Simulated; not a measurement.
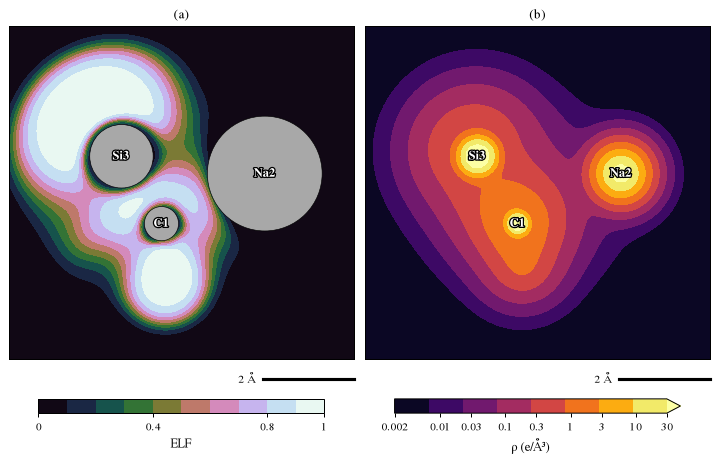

Figure. CHNaSiTe. (a) electron localisation function; (b) electron density on the plane of atoms Na2, C1 and Si3. Grey discs cover the atomic cores in the ELF map.

Geometry: PBE0-D3(BJ)/def2-SVP; core potentials replace the inner electrons of Te.

All numbers below come from isolated molecule in a Gaussian basis; Kohn-Sham density functional theory, functional PBE0.

The calculation's input:

```
crystal:
  periodic: [false, false, false]
  atoms:
    - symbol: C
      position_ang: [0.624918, -0.457668, -0.864941]
    - symbol: Na
      position_ang: [-1.032783, 1.448906, -0.713162]
    - symbol: Si
      position_ang: [1.437671, -0.061933, 0.607049]
    - symbol: Te
      position_ang: [-1.053892, -1.142553, 0.486591]
    - symbol: H
      position_ang: [0.666177, -0.793423, -1.905147]
basis:
  gaussian: {orbitals: def2-TZVPD}
output: {forces: true, orbitals: {seedname: orbitals}}
hamiltonian: {xc: pbe0}
```

Command:

```sh
dft run input.yaml --threads 1 --pin off --max-ram 2610MiB --events-out events.jsonl --progress --plain --runs-dir runs
```

Q: Describe what can be read from this map.

A:
- The plane passes through C, Na and Si nuclei.
- C–Si (1.73 Å): ρ at the midpoint is about 1.1 e/Å³; the ELF peaks at about 0.90 between the atoms (a covalent bond).
- C–Na (2.53 Å): the density is about 0.17 e/Å³ at the midpoint; the ELF peaks at about 0.80 in the valence shell of C, 0.8 Å from its nucleus, and is about 0.30 at the midpoint.
- Na–Si (3.18 Å): ρ at the midpoint is about 0.15 e/Å³; the ELF peaks at about 0.55 in the valence shell of Si, 1.3 Å from its nucleus, and is about 0.45 at the midpoint.

The run behind this (5 atoms in its input) took 13 s of wall time on one thread of Arm Neoverse V1. The host was shared, so the time is rough. The program was a development build.
